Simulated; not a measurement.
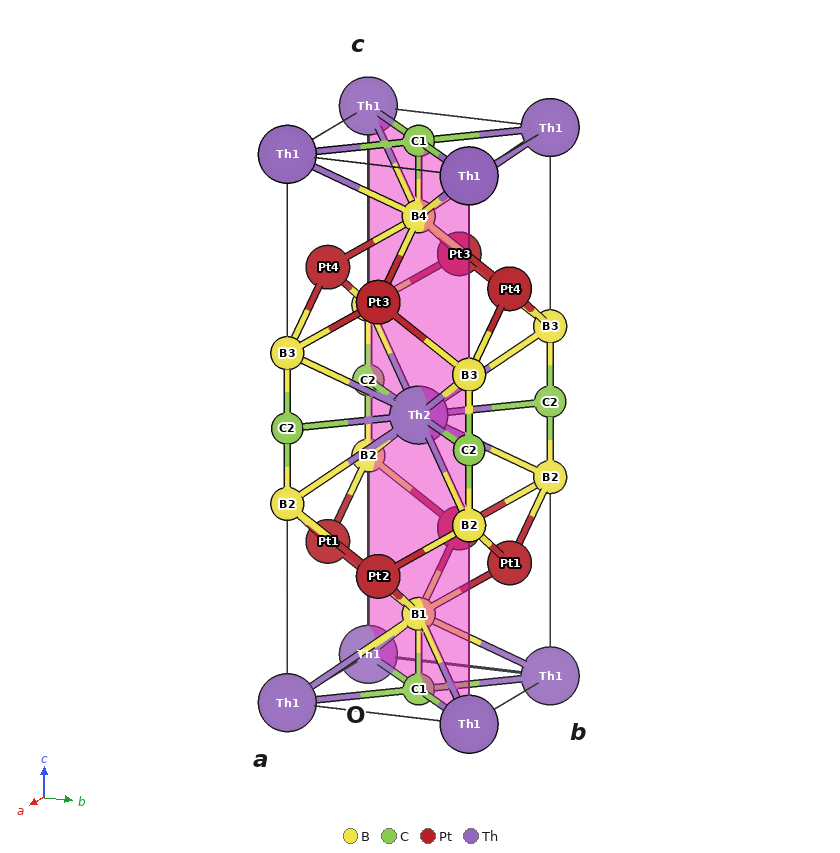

Crystal: ThB₂Pt₂C, coordinates from a relaxation at fixed volume with the program, DFT PBEsol, scalar-relativistic, plane waves, PAW. The shaded plane is a symmetry element of the crystal. The drawing is computed from the coordinates (standard cell, symmetry found to 0.002 Å).

a = 3.802 Å, b = 3.802 Å, c = 10.866 Å, α = 90.00°, β = 90.00°, γ = 90.00°.

```
atom       x       y       z
  B1  0.5000  0.5000  0.1374
  B2  0.0000  0.0000  0.3626
  C1  0.5000  0.5000  0.0000
 Pt1  0.5000  0.0000  0.2500
 Pt2  0.0000  0.5000  0.2500
 Th1  0.0000  0.0000  0.0000
  B3  0.0000  0.0000  0.6374
  B4  0.5000  0.5000  0.8626
  C2  0.0000  0.0000  0.5000
 Pt3  0.0000  0.5000  0.7500
 Pt4  0.5000  0.0000  0.7500
 Th2  0.5000  0.5000  0.5000
```

Q: Is it a mirror or a glide plane, and what is the operation?

A: It is a mirror plane, parallel to (1 −1 0), through (1/2, 1/2, 1/2): x, y, z → y, x, z.

Q: Onto which atom does it carry each atom (up to whole multiples of a, b and c)?

A: B1 → B1, B2 → B2, C1 → C1, Pt1 → Pt2, Pt2 → Pt1, Th1 → Th1, B3 → B3, B4 → B4, C2 → C2, Pt3 → Pt4, Pt4 → Pt3, Th2 → Th2.

Q: What is the crystal's space group?

A: I4/mmm, No. 139.

The PBEsol fixed-volume relaxation behind this (6 atoms in its input) took 54 s on 4 threads (processor not recorded). The program was a development build.
